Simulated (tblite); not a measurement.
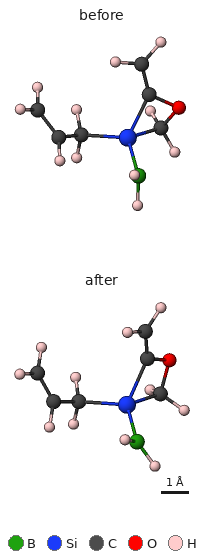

The structure of C6H11BOSi before (top) and after (bottom) a relaxation, at one scale.

Style: ball-and-stick. Shown at a tilt.

The calculation used GFN2-xTB geometry optimisation, gas phase (tblite 0.8.0). 

### Summarise the run.

The O atom moves most after the best rigid fit: 0.77 Å. Largest moves by element: O 0.77 Å, H 0.76 Å, C 0.25 Å, B 0.14 Å, Si 0.08 Å. Among the contacts that change: C–Si 1.855 → 1.950 Å, C–Si 1.844 → 1.932 Å, B–H 1.205 → 1.169 Å, B–Si 1.910 → 1.946 Å. Bond angles that change, for instance: O–C–C 134.2° → 124.9°, Si–C–O 86.9° → 95.7°, H–C–H 116.2° → 108.2°. Among other motions, torsion angles change about C–O by about 35°, C–O by about 35°, C–Si by about 30°. Over 130 geometry steps the energy falls by 23.0 kcal/mol. Cost: 1.2 s on 1 thread of Arm Neoverse V1, with other jobs on the host.
